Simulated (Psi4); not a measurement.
## Run report: C₃H₇NSi, single-point calculation

The run: single-point calculation of C₃H₇NSi. Method and program: HF/def2-TZVP, RHF (Psi4 1.11).

The geometry comes from this level: PBE0-D4/def2-TZVP.

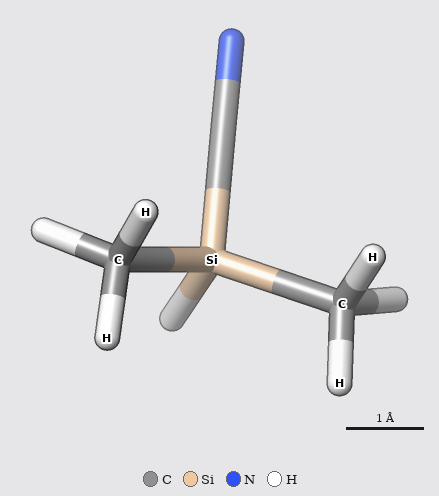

*The input geometry (stick view, seen at a tilt).*

Bond lengths as drawn: C–H 1.09 Å, C–N 1.15 Å, C–Si 1.86 Å and H–Si 1.48 Å.

## Input (calc.dat)
```
memory 1600 mb

molecule m {
  C     -1.574000    -0.409500    -0.327500
  Si    -0.024600     0.197700     0.504300
  C      1.505800    -0.728400    -0.007000
  C      0.209700     1.980000     0.019500
  N      0.355600     3.077000    -0.301300
  H     -2.437600     0.188700    -0.030400
  H     -1.768300    -1.449400    -0.053100
  H     -1.478200    -0.354800    -1.414200
  H     -0.176500     0.213800     1.980900
  H      1.646700    -0.678600    -1.089000
  H      1.425000    -1.780000     0.279500
  H      2.393700    -0.311700     0.472400
  units angstrom
  symmetry c1
}

set {
  basis     def2-TZVP
  reference rhf
  scf_type  df
  guess     gwh
}

energy('scf')
```

Launch command:
```bash
psi4 -i calc.dat -o calc.out -n 1
```

## Log
```
Psi4 1.11 release

   => Loading Basis Set <=

    Name: DEF2-TZVP
    Role: ORBITAL
    Keyword: BASIS

         ---------------------------------------------------------
                                   SCF
                              RHF Reference
                        1 Threads,   1525 MiB Core
         ---------------------------------------------------------

  ==> Geometry <==

    Molecular point group: c1
    Full point group: C1

    Geometry (in Angstrom), charge = 0, multiplicity = 1:

       Center              X                  Y                   Z               Mass
    ------------   -----------------  -----------------  -----------------  -----------------
         C           -1.639749197551    -1.050638293866    -0.401080262132    12.000000000000
         SI          -0.090349197551    -0.443438293866     0.430719737868    27.976926534650
         C            1.440050802449    -1.369538293866    -0.080580262132    12.000000000000
         C            0.143950802449     1.338861706134    -0.054080262132    12.000000000000
         N            0.289850802449     2.435861706134    -0.374880262132    14.003074004430
         H           -2.503349197551    -0.452438293866    -0.103980262132     1.007825032230
         H           -1.834049197551    -2.090538293866    -0.126680262132     1.007825032230
         H           -1.543949197551    -0.995938293866    -1.487780262132     1.007825032230
         H           -0.242249197551    -0.427338293866     1.907319737868     1.007825032230
         H            1.580950802449    -1.319738293866    -1.162580262132     1.007825032230
         H            1.359250802449    -2.421138293866     0.205919737868     1.007825032230
         H            2.327950802449    -0.952838293866     0.398819737868     1.007825032230

  Running in c1 symmetry.

  Rotational constants: A =      0.17616  B =      0.09508  C =      0.06953 [cm^-1]
  Rotational constants: A =   5281.11948  B =   2850.41466  C =   2084.35326 [MHz]
  Nuclear repulsion =  203.127526415347944

  Charge       = 0
  Multiplicity = 1
  Electrons    = 46
  Nalpha       = 23
  Nbeta        = 23

  ==> Algorithm <==

  SCF Algorithm Type is DF.
  DIIS enabled.
  MOM disabled.
  Fractional occupation disabled.
  Guess Type is GWH.
  Energy threshold   = 1.00e-06
  Density threshold  = 1.00e-06
  Integral threshold = 1.00e-12

  ==> Primary Basis <==

  Basis Set: DEF2-TZVP
    Blend: DEF2-TZVP
    Number of shells: 85
    Number of basis functions: 203
    Number of Cartesian functions: 228
    Spherical Harmonics?: true
    Max angular momentum: 3

   => Loading Basis Set <=

    Name: (DEF2-TZVP AUX)
    Role: JKFIT
    Keyword: DF_BASIS_SCF

  ==> Integral Setup <==

  DFHelper Memory: AOs need 0.176 GiB; user supplied 1.118 GiB.
  SCF_SUBTYPE=INCORE selected. In-core MEM_DF algorithm will be used.
  Using in-core AOs.

  ==> MemDFJK: Density-Fitted J/K Matrices <==

    J tasked:                   Yes
    K tasked:                   Yes
    wK tasked:                   No
    Memory [MiB]:              1144
    Algorithm:                 Core
    Schwarz Cutoff:           1E-12
    Mask sparsity (%):       3.5138
    Fitting Condition:        1E-10

   => Auxiliary Basis Set <=

  Basis Set: (DEF2-TZVP AUX)
    Blend: DEF2-UNIVERSAL-JKFIT
    Number of shells: 180
    Number of basis functions: 556
    Number of Cartesian functions: 655
    Spherical Harmonics?: true
    Max angular momentum: 4

  Minimum eigenvalue in the overlap matrix is 4.8316497902E-04.
  Reciprocal condition number of the overlap matrix is 6.3725255898E-05.
    Using symmetric orthogonalization.

  ==> Pre-Iterations <==

  SCF Guess: Generalized Wolfsberg-Helmholtz applied to core Hamiltonian.

   -------------------------------------------------------
    Irrep   Nso     Nmo     Nalpha   Nbeta   Ndocc  Nsocc
   -------------------------------------------------------
     A        203     203      23      23      23       0
   -------------------------------------------------------
    Total     203     203      23      23      23       0
   -------------------------------------------------------

  ==> Iterations <==

                           Total Energy        Delta E     RMS |[F,P]|

   @DF-RHF iter   1:  -438.91784597466147   -4.38918e+02   6.64035e-02 ADIIS/DIIS
   @DF-RHF iter   2:  -448.86178859349741   -9.94394e+00   1.80540e-02 ADIIS/DIIS
   @DF-RHF iter   3:  -439.74279810902931    9.11899e+00   3.02906e-02 ADIIS/DIIS
   @DF-RHF iter   4:  -460.62459227777953   -2.08818e+01   4.67704e-03 ADIIS/DIIS
   @DF-RHF iter   5:  -461.08873260698152   -4.64140e-01   1.78309e-03 ADIIS/DIIS
   @DF-RHF iter   6:  -461.15986566133120   -7.11331e-02   5.02942e-04 ADIIS/DIIS
   @DF-RHF iter   7:  -461.16828714251420   -8.42148e-03   1.08007e-04 ADIIS/DIIS
   @DF-RHF iter   8:  -461.16860305719530   -3.15915e-04   4.83950e-05 DIIS
   @DF-RHF iter   9:  -461.16867482906105   -7.17719e-05   1.42652e-05 DIIS
   @DF-RHF iter  10:  -461.16868372899341   -8.89993e-06   3.01415e-06 DIIS
   @DF-RHF iter  11:  -461.16868414084803   -4.11855e-07   1.03514e-06 DIIS
   @DF-RHF iter  12:  -461.16868420368462   -6.28366e-08   3.94367e-07 DIIS
  Energy and wave function converged.

  ==> Post-Iterations <==

    Orbital Energies [Eh]
    ---------------------

    Doubly Occupied:

       1A    -68.799186     2A    -15.574167     3A    -11.244555
       4A    -11.225335     5A    -11.225317     6A     -6.148626
       7A     -4.255828     8A     -4.254776     9A     -4.254518
      10A     -1.213000    11A     -0.985914    12A     -0.952464
      13A     -0.762656    14A     -0.617479    15A     -0.591494
      16A     -0.577942    17A     -0.572043    18A     -0.569180
      19A     -0.524447    20A     -0.497504    21A     -0.490777
      22A     -0.457118    23A     -0.453405

    Virtual:

      24A      0.108305    25A      0.114957    26A      0.140880
      27A      0.159528    28A      0.174461    29A      0.178680
      30A      0.198310    31A      0.203832    32A      0.210854
      33A      0.223617    34A      0.224114    35A      0.253035
      36A      0.269714    37A      0.303836    38A      0.313137
      39A      0.320104    40A      0.349293    41A      0.356890
      42A      0.395584    43A      0.406400    44A      0.406813
      45A      0.421968    46A      0.442415    47A      0.457463
      48A      0.478084    49A      0.492551    50A      0.508917
      51A      0.512807    52A      0.525927    53A      0.556937
      54A      0.561860    55A      0.606854    56A      0.627045
      57A      0.631314    58A      0.651233    59A      0.665484
      60A      0.674277    61A      0.691054    62A      0.718999
      63A      0.720036    64A      0.743253    65A      0.760045
      66A      0.832887    67A      0.855788    68A      0.903042
      69A      0.903844    70A      0.914344    71A      1.007605
      72A      1.016803    73A      1.034985    74A      1.045135
      75A      1.111802    76A      1.121894    77A      1.161104
      78A      1.165147    79A      1.201390    80A      1.207208
      81A      1.228499    82A      1.281852    83A      1.304385
      84A      1.324579    85A      1.342970    86A      1.380217
      87A      1.397047    88A      1.445195    89A      1.469442
      90A      1.495077    91A      1.532133    92A      1.577965
      93A      1.578034    94A      1.603899    95A      1.636057
      96A      1.666726    97A      1.702529    98A      1.706449
      99A      1.735367   100A      1.752663   101A      1.786856
     102A      1.789921   103A      1.796422   104A      1.802129
     105A      1.809486   106A      1.863469   107A      1.864575
     108A      1.883890   109A      1.891648   110A      1.905623
     111A      2.018728   112A      2.042991   113A      2.059440
     114A      2.157667   115A      2.161161   116A      2.181466
     117A      2.241169   118A      2.251630   119A      2.276090
     120A      2.314692   121A      2.330679   122A      2.343344
     123A      2.416369   124A      2.448152   125A      2.507003
     126A      2.548679   127A      2.586746   128A      2.628037
     129A      2.657875   130A      2.660748   131A      2.664772
     132A      2.695475   133A      2.718072   134A      2.739499
     135A      2.818768   136A      2.847214   137A      2.855292
     138A      2.864693   139A      2.879661   140A      2.894815
     141A      2.913983   142A      2.943857   143A      2.962338
     144A      2.975984   145A      3.041582   146A      3.117362
     147A      3.155325   148A      3.185489   149A      3.211037
     150A      3.225328   151A      3.344131   152A      3.355115
     153A      3.417876   154A      3.431496   155A      3.443443
     156A      3.458257   157A      3.498455   158A      3.571924
     159A      3.587976   160A      3.588291   161A      3.594563
     162A      3.633947   163A      3.634281   164A      3.667497
     165A      3.691166   166A      3.701538   167A      3.757476
     168A      3.804138   169A      3.825006   170A      3.865715
     171A      3.896980   172A      3.925036   173A      3.931690
     174A      3.932789   175A      3.949627   176A      3.973542
     177A      4.346009   178A      4.346044   179A      4.587785
     180A      4.605558   181A      4.621855   182A      4.621944
     183A      4.636349   184A      4.736384   185A      4.745001
     186A      4.911347   187A      4.915049   188A      5.023227
     189A      5.023502   190A      5.396839   191A      5.409649
     192A      5.906302   193A      5.932885   194A      5.939024
     195A      6.290986   196A      6.882474   197A      7.160102
     198A      7.236040   199A     12.601874   200A     23.318573
     201A     23.335404   202A     23.761276   203A     33.347496

    Final Occupation by Irrep:
              A
    DOCC [    23 ]
    NA   [    23 ]
    NB   [    23 ]

  @DF-RHF Final Energy:  -461.16868420368462

   => Energetics <=

    Nuclear Repulsion Energy =            203.1275264153479441
    One-Electron Energy =               -1036.0970252624283603
    Two-Electron Energy =                 371.8008146433958245
    Total Energy =                       -461.1686842036846201

Computation Completed

Properties will be evaluated at   0.000000,   0.000000,   0.000000 [a0]

Properties computed using the SCF density matrix

 Multipole Moments:

 ------------------------------------------------------------------------------------
     Multipole            Electronic (a.u.)      Nuclear  (a.u.)        Total (a.u.)
 ------------------------------------------------------------------------------------

 L = 1.  Multiply by 2.5417464519 to convert [e a0] to [Debye]
 Dipole X            :          0.6114991           -0.8047646           -0.1932655
 Dipole Y            :          6.4338764           -8.1351982           -1.7013218
 Dipole Z            :          0.5112610           -0.3354114            0.1758497
 Magnitude           :                                                    1.7212700

 ------------------------------------------------------------------------------------

	total time  =          2 seconds =       0.03 minutes

    Psi4 run time: 0:00:02.22
```

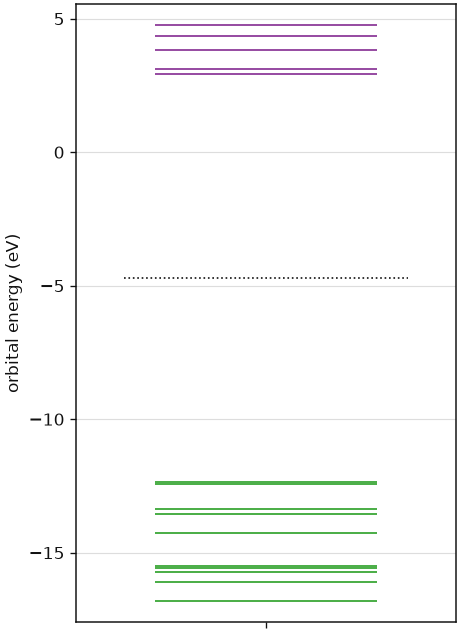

*Orbital energies near the frontier; the dotted line parts filled from empty levels, and levels within 0.02 eV of each other stand side by side.*

Highest filled −12.34 eV, lowest empty 2.95 eV, 15.29 eV apart.

## Key numbers

- outcome: converged
- total energy: −461.168684 hartree
- basis functions: 203
- HOMO: −12.34 eV
- LUMO: 2.95 eV
- dipole moment: 4.38 D
- hardware: 1 thread of Intel Xeon (Granite Rapids), 176 GiB of memory available, shared host
- wall time: 3.3 s
- peak memory: 0.42 GiB
